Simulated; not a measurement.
Os16O3: geometry relaxation (part 5 of 5)

The same run, continued: Os16O3 (slab, 19 atoms in the cell); DFT PBE+D3(BJ), scalar-relativistic, plane waves, PAW, no spin polarisation; cutoff 420 eV, 4×4×1 k-mesh, Gaussian smearing of 0.1 eV. The structure derives from an entry of the Crystallography Open Database. The input holds or restrains some coordinates. It belongs to a series of runs on one base structure; here: 1 O3 a cell, flat, over a bridge Os-Os site.

Geometry of the input (Å; fractional positions):
```
5.4699  0.0000  0.0000
-2.7350  4.7371  0.0000
0.0000  0.0000  24.4902
Os 0.3333  0.1667  0.3267
Os 0.3333  0.6667  0.3267
Os 0.8333  0.1667  0.3267
Os 0.8333  0.6667  0.3267
Os 0.1667  0.3333  0.4150
Os 0.1667  0.8333  0.4150
Os 0.6667  0.3333  0.4150
Os 0.6667  0.8333  0.4150
Os 0.3333  0.1667  0.5040
Os 0.3333  0.6667  0.5040
Os 0.8333  0.1667  0.5040
Os 0.8333  0.6667  0.5040
Os 0.1667  0.3333  0.5898
Os 0.1667  0.8333  0.5898
Os 0.6667  0.3333  0.5898
Os 0.6667  0.8333  0.5898
O  0.4167  0.8333  0.7082
O  0.6473  1.0967  0.7082
O  0.8864  1.1265  0.7082
```

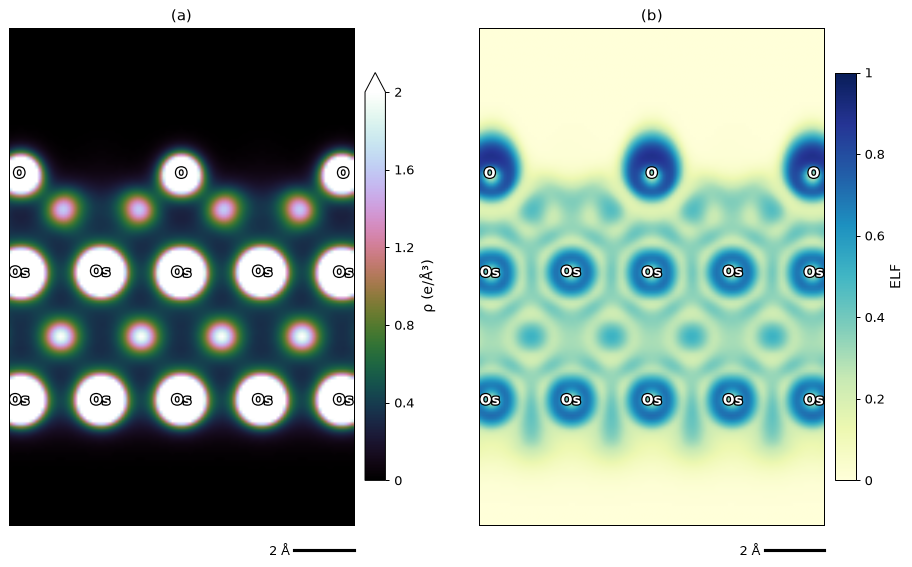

(a) valence pseudo-density; (b) electron localisation function on the (010) plane of the calculation cell, a cut from vacuum to vacuum. The section cuts through Os and O sites. Os–Os (2.73 Å): the density is about 0.45 e/Å³ at the midpoint; the ELF is about 0.40 at the midpoint (no localised pair between them). The density dies away to nearly zero in the vacuum. The strong features right at Os lie inside the PAW spheres (semicore, d or f shells) and say nothing about bonding.

## Key numbers

| quantity | value |
| --- | --- |
| outcome | converged under the restraints of the input |
| electrons treated | 274 |
| free energy | −183852.5461 eV |
| work function, top face | 6.72 eV |
| work function, bottom face | 5.44 eV |
| Fermi energy | 5.710 eV |
| gap on the k-point mesh | none (metallic) |
| final volume | 634.58 Å³ |
| work function (upper face) | 6.72 eV |
| largest force (length of the vector) at the end, held atoms and coordinates included | 1.452 eV/Å |
| wall time | 5.2 min (CPU time 20 min) |
| peak memory | 2.6 GiB |

Warnings of the run: the exchange-correlation potential is rough where the density is thin. Spin–orbit coupling is left out, which matters for Os.

Hardware: 4 threads of AMD EPYC 9R45 (Zen 5). The host was shared, and the program was a development build.
